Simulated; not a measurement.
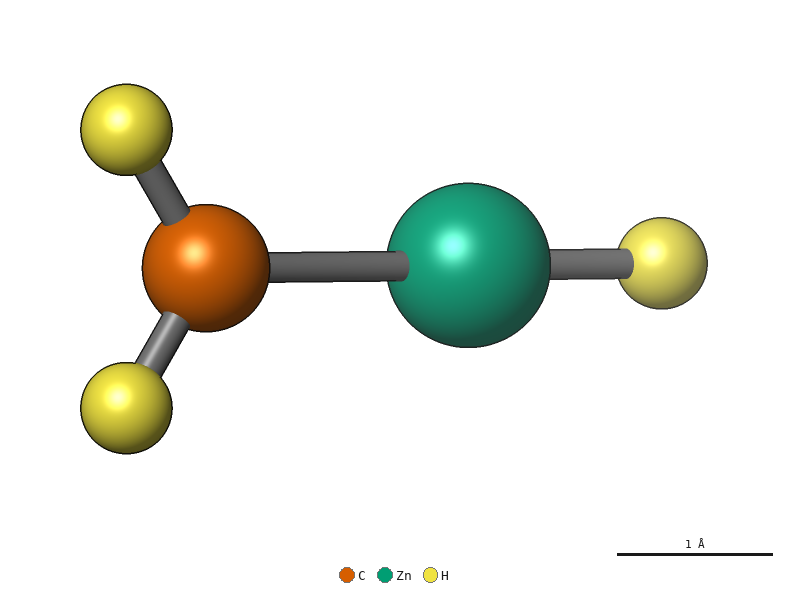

Rendered structure (ball-and-stick style).

State: charge +1, singlet. The geometry was computed by an optimisation with PBE0-D4/def2-TZVP. No frequency run is at hand to confirm it as a minimum.

Give the formula.

CH₃Zn⁺, 5 atoms: 1 carbon, 3 hydrogen and 1 zinc.

What is its SMILES?

[CH2+][ZnH]

How many bonds of each kind are drawn?

2 C–H, 1 C–Zn, 1 Zn–H.

Run time: the PBE0-D4/def2-TZVP relaxation behind this (5 atoms in its input) took 6 s of wall time on 2 threads of Intel Xeon 6975P-C. The host was shared, so the time is rough. The program was a development build.
